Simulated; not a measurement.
# GaCl2Me (CH₃Cl₂Ga): geometry optimisation

The task: find the minimum of GaCl2Me (CH₃Cl₂Ga) nearest to the start.

Computed with an electronic-structure code. Level: RKS PBE-D4/def2-SVPD.

1 further run of the same task is left out (set aside as unsound or not needed).

## Step 1: Starting geometry

7 atoms, charge 0, spin multiplicity 1.

Atoms are counted from 1 here; the program's logs count them from 0.

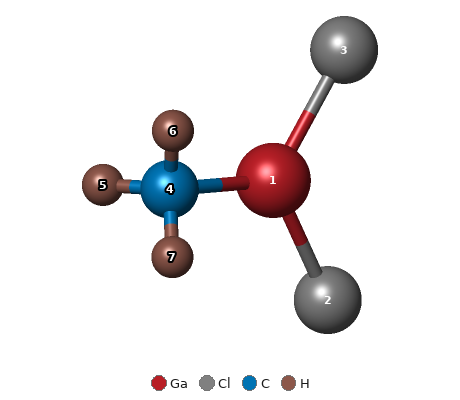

The starting geometry (gallium red, chlorine grey, carbon blue, hydrogen brown); atoms are numbered from 1 in the order of the file.

As a file:

```xyz
7
CH3Cl2Ga
Ga    0.4635    0.8097    0.0058
Cl    2.6339    0.9351    0.0224
Cl   -0.5135    2.7513   -0.0456
C    -0.5104   -0.8832    0.0126
H    -0.5884   -1.2512   -1.0286
H    -1.5264   -0.7325    0.4200
H     0.0412   -1.6291    0.6134
```

## Step 2: Relaxation

The input, input.yaml:

```yaml
crystal:
  periodic: [false, false, false]
  atoms:
    - { symbol: Ga, position_ang: [0.463521, 0.809728, 0.005811] }
    - { symbol: Cl, position_ang: [2.633926, 0.935058, 0.022439] }
    - { symbol: Cl, position_ang: [-0.513455, 2.751266, -0.045601] }
    - { symbol: C, position_ang: [-0.510442, -0.883168, 0.012577] }
    - { symbol: H, position_ang: [-0.588385, -1.251232, -1.028583] }
    - { symbol: H, position_ang: [-1.526366, -0.732539, 0.420013] }
    - { symbol: H, position_ang: [0.041201, -1.629112, 0.613354] }
basis:
  gaussian: { orbitals: def2-SVPD }
hamiltonian:
  xc: pbe
  dispersion: d4
output:
  forces: true
relax:
  f_tol: 0.003
  max_steps: 120
```

On the command line:

```
> dft run input.yaml --threads 1 --pin off --max-ram 2560MiB --backend cpu --events-out ev --progress --plain --runs-dir out
```

The log of the run:

```text
Warning: RAYON_NUM_THREADS=1 ignored (pool sized by the plan → 1); use --threads N
The last accepted step is kept in <dir> (removed where the run ends without a failure and the disk answers)
Engine: dft, aarch64-unknown-linux-gnu
Functional definition: PBE
  parameter kappa = 0.804
  parameter beta = 0.06672455060314922
  exchange = pbe_x(kappa = kappa, mu = beta*pi^2/3)
  correlation = pbe_c(beta = beta)
1328 factors; their error is unknown
mean field evaluation 1: about -78469.0224 eV, gradient 6.5e1 eV
mean field evaluation 2: about -78451.3870 eV, gradient 1.0e2 eV
mean field evaluation 4: about -78477.9013 eV, gradient 5.8e0 eV
mean field evaluation 8: about -78477.9931 eV, gradient 1.3e-1 eV
mean field evaluation 16: about -78477.9449 eV, gradient 7.0e-5 eV
mean field -78477.94492169 eV, -2884.0112816103 hartree, gradient 7.0e-5 eV, S^2 0.000000; 0 other end points of the search recorded, 0 dependent functions left out
the calculation of the forces begins
reference -78477.94497164 eV, -2884.0112834462 hartree; 37, 37 occupied and 99, 99 virtual orbitals, 1328 factors
relax step   1: F+E_penalty+E_count = -78478.11473747 eV  Δ(F+E_penalty+E_count) = +0.000e0 eV  max|allowed force component| = 1.285e-2 eV/Å  Δτ_max = 0.0000 Å  (27 SCF iters, accepted)
these checks for a lower state are left out or cut short: starts, cluster_reference, orbital_swaps, neighbouring_geometries, increment
1328 factors; their error is unknown
mean field -78477.94491660 eV, -2884.0112814233 hartree, gradient 1.0e-5 eV, S^2 0.000000; 0 other end points of the search recorded, 0 dependent functions left out
the calculation of the forces begins
reference -78477.94496656 eV, -2884.0112832593 hartree; 37, 37 occupied and 99, 99 virtual orbitals, 1328 factors
relax step   2: F+E_penalty+E_count = -78478.11474657 eV  Δ(F+E_penalty+E_count) = -9.100e-6 eV  max|allowed force component| = 5.976e-3 eV/Å  Δτ_max = 0.0007 Å  (22 SCF iters, accepted)
these checks for a lower state are left out or cut short: starts, cluster_reference, orbital_swaps, neighbouring_geometries, increment
1328 factors; their error is unknown
mean field -78477.94490788 eV, -2884.0112811031 hartree, gradient 1.9e-5 eV, S^2 0.000000; 0 other end points of the search recorded, 0 dependent functions left out
the calculation of the forces begins
reference -78477.94495784 eV, -2884.0112829391 hartree; 37, 37 occupied and 99, 99 virtual orbitals, 1328 factors
relax step   3: F+E_penalty+E_count = -78478.11474960 eV  Δ(F+E_penalty+E_count) = -3.030e-6 eV  max|allowed force component| = 7.678e-4 eV/Å  Δτ_max = 0.0014 Å  (22 SCF iters, accepted)
1328 factors; their error is unknown
mean field evaluation 32: about -78469.0240 eV, gradient 6.5e1 eV
mean field -78477.94490788 eV, -2884.0112811031 hartree, gradient 1.9e-5 eV, S^2 0.000000; 1 other end points of the search recorded, 0 dependent functions left out
the calculation of the forces begins
reference -78477.94495784 eV, -2884.0112829391 hartree; 37, 37 occupied and 99, 99 virtual orbitals, 1328 factors
Total energy: -78478.11479956 eV, -2884.0175245072 hartree
Atom 0 at     0.463526     0.810191     0.006705 Å, force    -0.000125    -0.000058    -0.000504 eV/Å
Atom 1 at     2.633556     0.934455     0.020557 Å, force     0.000266    -0.000046    -0.000100 eV/Å
Atom 2 at    -0.513553     2.751156    -0.044807 Å, force    -0.000116     0.000370     0.000306 eV/Å
Atom 3 at    -0.510091    -0.882455     0.013018 Å, force    -0.000768    -0.000397     0.000341 eV/Å
Atom 4 at    -0.586481    -1.251249    -1.028172 Å, force     0.000595     0.000051     0.000059 eV/Å
Atom 5 at    -1.527055    -0.732992     0.418361 Å, force     0.000246     0.000060    -0.000189 eV/Å
Atom 6 at     0.040097    -1.629104     0.614347 Å, force    -0.000099     0.000021     0.000087 eV/Å
Dipole moment:    -0.313715    -0.545252     0.005548 e Å
```

It took 21 s on 1 thread of Arm Neoverse V1, shared host; peak memory 0.19 GiB.

The steps of the relaxation:

| step | energy from step 1 (eV) | largest force component (eV/Å) |
| --- | --- | --- |
| 1 | 0.0000 | 0.0128 |
| 2 | 0.0000 | 0.0060 |
| 3 | 0.0000 | 0.0008 |

Close pairs (by a distance rule), those that changed most:

| bond | before (Å) | after (Å) | change (Å) |
| --- | --- | --- | --- |
| Ga1–Cl3 | 2.174 | 2.174 | -0.000 |
| Ga1–Cl2 | 2.174 | 2.174 | -0.000 |
| Ga1–C4 | 1.953 | 1.953 | -0.000 |
| C4–H5 | 1.107 | 1.107 | +0.000 |
| C4–H7 | 1.105 | 1.105 | +0.000 |
| C4–H6 | 1.105 | 1.105 | +0.000 |

## Step 3: Outcome

| quantity | value |
| --- | --- |
| energy gained | 0.0000 eV |
| root mean square move | 0.002 Å |
| dipole moment | 3.02 D |

Bond lengths: Ga1–Cl2 2.174 Å, Ga1–Cl3 2.174 Å, Ga1–C4 1.953 Å, C4–H5 1.107 Å, C4–H6 1.105 Å, C4–H7 1.105 Å. Angles: Cl2–Ga1–Cl3 113.4°, Cl2–Ga1–C4 123.2°, Cl3–Ga1–C4 123.4°, Ga1–C4–H5 108.7°, Ga1–C4–H6 110.0°, Ga1–C4–H7 109.8°, H5–C4–H6 109.1°, H5–C4–H7 108.7°, H6–C4–H7 110.5°. No frequencies were computed here.
